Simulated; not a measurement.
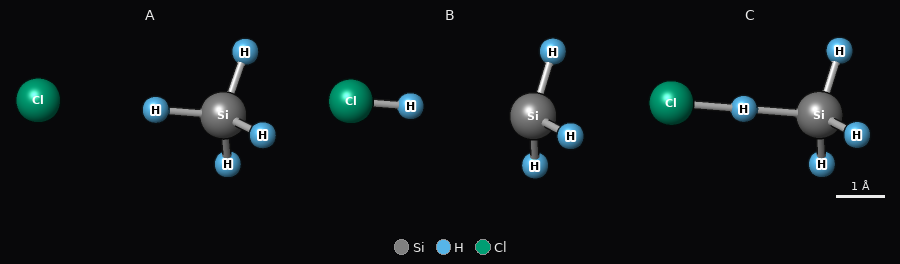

3 geometries from one relaxation of SiH$_{4}$Cl (multiplicity 2), in shuffled order. The picture is a ball-and-stick view, seen at a tilt.

The run was meant to prepare an end point of a later path (reaction) calculation, from a guessed geometry; whether the relaxed structure still is that end point isn't judged here.

All numbers below come from an electronic-structure code, UKS B3LYP/def2-SVP. Settings: collinear spin; force threshold 0.03 eV/Å; at most 50 steps.

Order the frames from highest to lowest energy.

Answer. A, C, B. They are steps 0, 7, 17, at +7.27 kcal/mol, +2.75 kcal/mol relative to the last. The atom that moves furthest after the best rigid fit is an H atom (0.99 Å). By element the largest moves are H 0.99 Å, Cl 0.28 Å, Si 0.22 Å. Near-neighbour distances that change, for instance: Cl–H 2.565 → 1.304 Å, H–Si 1.475 → 2.680 Å. New bonds form, among them: Cl–H (2.57 → 1.30 Å). Bonds break, among them: H–Si (1.48 → 2.68 Å). Bond angles that change, for instance: H–Si–H 110.1° → 112.1°. Over 14 accepted moves (17 points after the start) the energy falls by 7.27 kcal/mol. The largest force component goes from 0.59 to 0.016 eV/Å. The line search rejected the trial steps at points 5, 8, 13 of the run, counted from 0. The forces were under the threshold at step 15 (counted from 0), but the run went on from there. Cost: 37 s on 1 thread of Arm Neoverse V2 (shared host), peak memory 0.14 GiB.

Limits of the set-up: the start holds two separate molecules, 2.6 Å apart at their closest, whose relative position is a soft coordinate and is computed without a dispersion correction.
